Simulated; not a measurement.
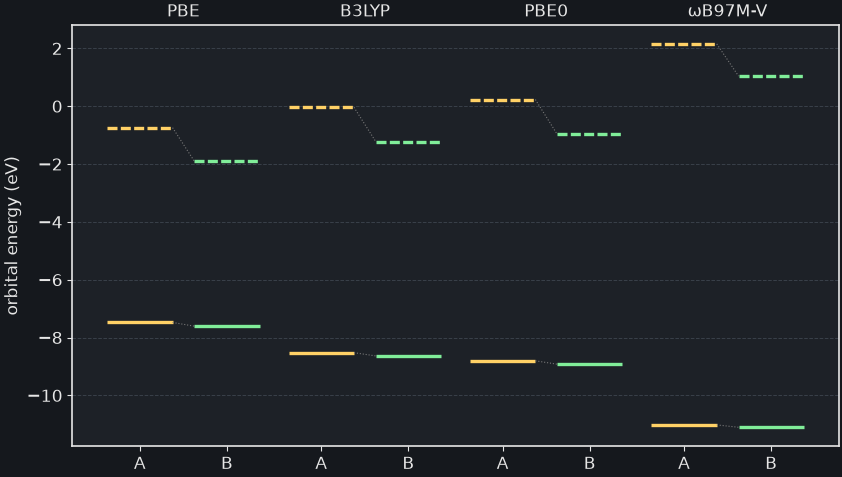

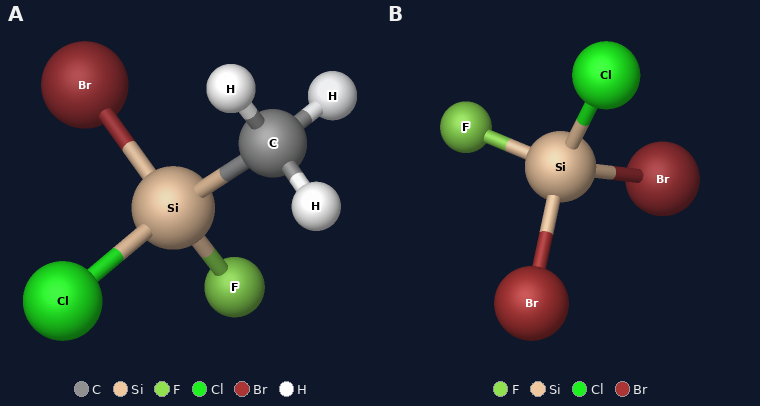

One change: A, CH₃BrClFSi (SMILES C[Si@@](F)(Cl)Br), becomes B, SiBr₂ClF (SMILES F[Si](Cl)(Br)Br). CH₃ on Si is replaced by Br. HOMO (solid) and LUMO (dashed) computed in def2-TZVPP at PBE0-D4/def2-TZVP geometries, both minima by their frequencies, gas phase. Empty levels above zero depend strongly on the basis.

Q: What does the change do to HOMO and LUMO?

A: PBE: the HOMO falls by 0.13 eV, the LUMO falls by 1.16 eV, and the separation goes from 6.74 to 5.70 eV. B3LYP: the HOMO falls by 0.11 eV, the LUMO falls by 1.19 eV, and the separation goes from 8.49 to 7.41 eV. PBE0: the HOMO falls by 0.12 eV, the LUMO falls by 1.20 eV, and the separation goes from 9.03 to 7.95 eV. ωB97M-V: the HOMO falls by 0.08 eV, the LUMO falls by 1.11 eV, and the separation goes from 13.17 to 12.14 eV.

Q: Do the functionals agree on the effect?

A: They agree on the direction for both levels; the HOMO shift lies between −0.13 and −0.08 eV and the LUMO shift between −1.20 and −1.11 eV, while the separations themselves differ by up to 6.4 eV between functionals.
